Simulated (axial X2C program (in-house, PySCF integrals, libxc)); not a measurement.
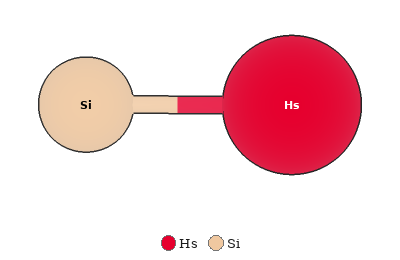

The molecule at the reference distance of 2.171 Å.

Relativistic diatomic calculation, with input and output: HsSi⁺

- system: HsSi⁺. The reference is closed-shell HsSi; the roots are the vertical energies to take an electron from it, which leaves states of HsSi⁺. The distance is the PBE0 minimum at charge 0.
- method: EOM-IP-CCSD, two-component X2C with atomic mean-field Coulomb and Gaunt terms, Hs dyall-cv3z, Si dyall-v3z (cores contracted) (axial X2C program (in-house, PySCF integrals, libxc))

## Key numbers

```tsv
quantity	value
outcome	converged
HF energy of the reference HsSi	−43052.29704 hartree
MP2 energy of the reference HsSi	−43052.69635 hartree
CCSD energy of the reference HsSi (with the MP2 share of the virtual spinors left out of the coupled-cluster step)	−43052.68392 hartree
CCSD(T) energy of the reference HsSi	−43052.71193 hartree
T1 diagnostic (spinor form; for a closed shell √2 times the usual value)	0.050
hardware	1 thread of Arm Neoverse N1, 16 GiB of memory available, shared host
wall time	15 s
peak memory	0.82 GiB
```

## The input
```
{"zs": [108, 14], "q": 1, "bas": ["dyall-cv3z", "dyall-v3z"], "r0": 2.5, "eom": "ip", "rq": 0, "thr": -2.0, "nmax": 95, "grid": [1, 0.96, 1.045, 0.92, 1.09, 1.15]}
```

The line is the task of a batch: nuclear charges, charge, bases, a first guess of the distance and further settings. This report covers the levels named above. The log is that of the reference distance 2.171 Å.

Launched within a batch (the task file carries these settings):
```bash
python <driver script> task.json out
```

## The program's output
```
two-component X2C + atomic mean field  HF
basis functions 267  fitting functions 1240  grid points 5080
iter        total energy     max residual
   1     -43052.242533386     3.24e+00
   2     -43052.294497539     2.23e-02
   3     -43052.295963731     6.71e-02
   4     -43052.296374725     3.25e-02
   5     -43052.296641436     4.93e-03
   6     -43052.296786681     2.08e-02
   7     -43052.296919640     1.45e-02
   8     -43052.297006829     5.40e-04
   9     -43052.297024434     2.72e-03
  10     -43052.297033078     1.58e-03
  11     -43052.297034928     2.06e-04
  12     -43052.297035519     3.35e-04
  13     -43052.297035689     2.37e-04
  14     -43052.297035770     3.41e-05
  15     -43052.297035811     9.25e-05
  16     -43052.297035823     5.68e-05
  17     -43052.297035825     9.26e-06
  18     -43052.297035826     4.68e-06
  19     -43052.297035826     4.16e-06
  20     -43052.297035826     1.00e-06
converged
one-electron -58702.37465045  Coulomb 16011.35766508  exact exchange -675.21173524  xc functional 0.00000000  nuclear repulsion 368.54718697  atomic mean-field constant -54.61550218
correlated 12  virtual 302  natural virtual 94  E(MP2) -0.399312680  MP2 remainder -0.021886867
iter   CCSD correlation   residual
   1     -0.336789648   2.85e-01
   2     -0.357470836   1.35e-01
   3     -0.363674397   5.14e-02
   4     -0.364345305   2.21e-02
   5     -0.364848296   1.23e-02
   6     -0.364929694   5.77e-03
   7     -0.364950999   2.83e-03
   8     -0.365001650   1.31e-03
   9     -0.364986725   6.57e-04
  10     -0.365000000   2.98e-04
  11     -0.364992890   1.57e-04
  12     -0.364993174   8.41e-05
  13     -0.364993138   4.68e-05
  14     -0.364993170   2.58e-05
  15     -0.364993257   1.34e-05
  16     -0.364993334   7.44e-06
  17     -0.364993226   4.17e-06
  18     -0.364993241   2.49e-06
(T) -0.028014325554448688  T1 0.0496  D1 0.0857  max T2 0.078
EOM-IP-CCSD roots
2*Omega      energy/Eh   energy/eV  one-particle weight
    1       0.31467964      8.5629      0.920
    1       0.35497556      9.6594      0.931
    1       0.36743427      9.9984      0.904
    1       0.47455117     12.9132      0.017
    3       0.31552482      8.5859      0.941
    3       0.36004118      9.7972      0.920
    3       0.43344527     11.7946      0.001
    5       0.44977355     12.2390      0.000
```

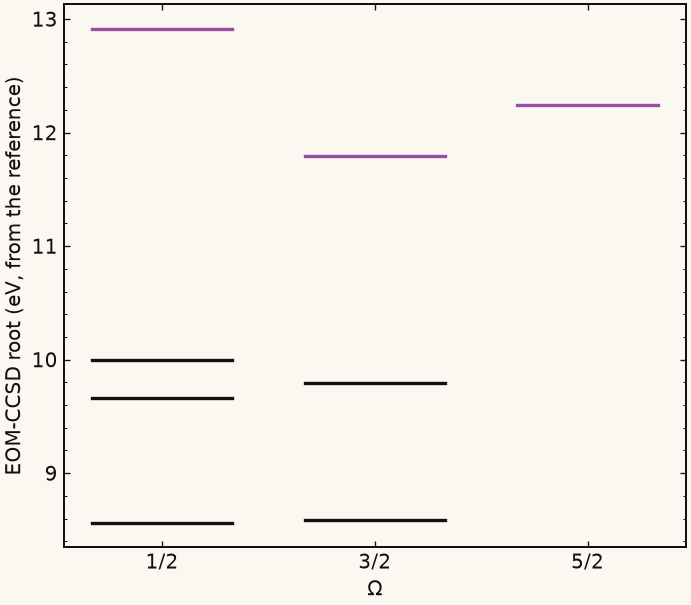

EOM-CCSD roots by Ω at 2.17 Å; roots whose one-particle weight is under 0.8 have the second colour. The lowest has Ω = 1/2 and lies at 8.563 eV, with one-particle weight 0.92. 3 of the 8 roots are less well described at this level.
